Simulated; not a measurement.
## Electronic structure of CH$_{5}$AlFN (SMILES [CH3][Al]([NH2])[F]) in real space

| atom | x (Å) | y (Å) | z (Å) |
| --- | --- | --- | --- |
| C | -0.7185 | 1.1270 | -0.7435 |
| Al | 0.2158 | -0.4835 | -0.1650 |
| N | 1.7657 | -1.0335 | -0.8397 |
| F | -0.4418 | -1.4539 | 1.0461 |
| H | -0.1615 | 1.6826 | -1.5251 |
| H | -0.8857 | 1.8159 | 0.1106 |
| H | -1.7196 | 0.8767 | -1.1528 |
| H | 2.2651 | -1.8763 | -0.5474 |
| H | 2.2885 | -0.5562 | -1.5767 |

Theory: RKS PBE-D4/def2-SVP.

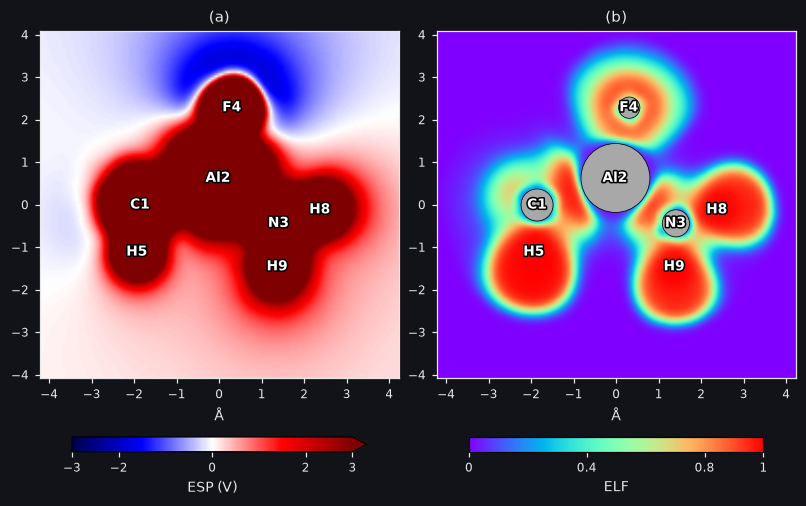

Figure 1. (a) electrostatic potential; (b) ELF on the plane of atoms C1, Al2 and N3. Grey discs cover the atomic cores in the ELF map.

**What do the fields say about this system?**

- The plane passes through C, Al, N, F and H nuclei.
- Al–F (1.69 Å): the ELF peaks at about 0.85 in the valence shell of F, 0.5 Å from its nucleus, and is about 0.25 at the midpoint.
- Al–N (1.78 Å): the ELF peaks at about 0.90 in the valence shell of N, 0.7 Å from its nucleus, and is about 0.55 at the midpoint.
- C–Al (1.95 Å): the ELF peaks at about 0.95 between the atoms: a shared but strongly polarised pair.
- N–H (1.02 Å): the ELF climbs to about 1 towards the hydrogen, as it does in any bond to H; a covalent bond by its length.
- C–H (1.11 Å): the ELF climbs to about 1 towards the hydrogen: a covalent bond by its length.
- The ELF also peaks beside F4, away from the bonds: lone-pair regions.
- In this plane, outside the dense part of the molecule, the potential is most negative (−1.8 V) near F4.

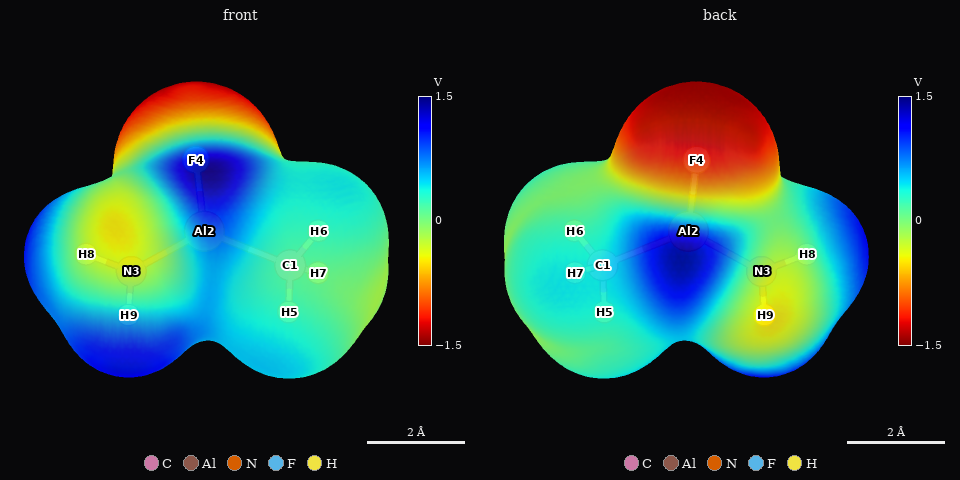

Figure 2. The electrostatic potential painted on the density surface at 0.001 e/bohr³, seen from the front and from behind; red is negative and blue positive.

**Which sites attract a positive test charge, and which a negative one?**

A positive charge is drawn to the negative regions and a negative charge to the positive ones. The most negative region (about −1.4 V) lies over F4, the most positive (about +1.4 V) over Al2.

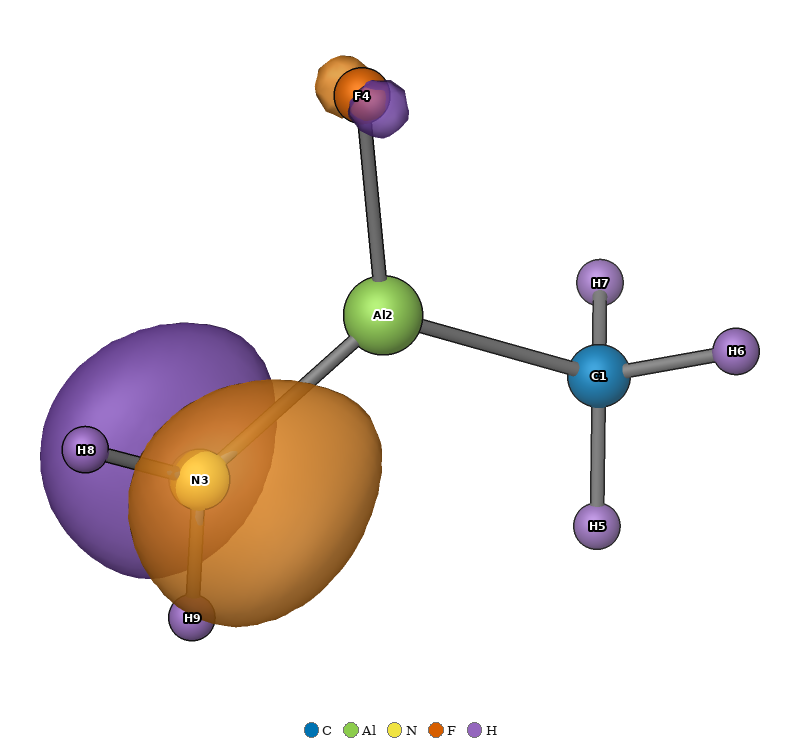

Figure 3. One frontier orbital at ±0.2 Å⁻³ᐟ² (orange and purple are the two phases), seen at a tilt.

**Which orbital is it: HOMO or LUMO?**

The HOMO, at −5.81 eV. By Hirshfeld shares it lies mainly on N3 (about 75 %); largely a lone pair of N3.

Run time: the PBE-D4/def2-SVP relaxation behind this (9 atoms in its input) took 2 min (wall time) on one thread of AMD EPYC (Zen 3), with a peak memory of 0.15 GiB. Command: `dft run input.yaml --threads 1 --pin off --max-ram 2048MiB --backend cpu --events-out ev --progress --plain --runs-dir out`. The host was shared with other jobs. The program was a development build.
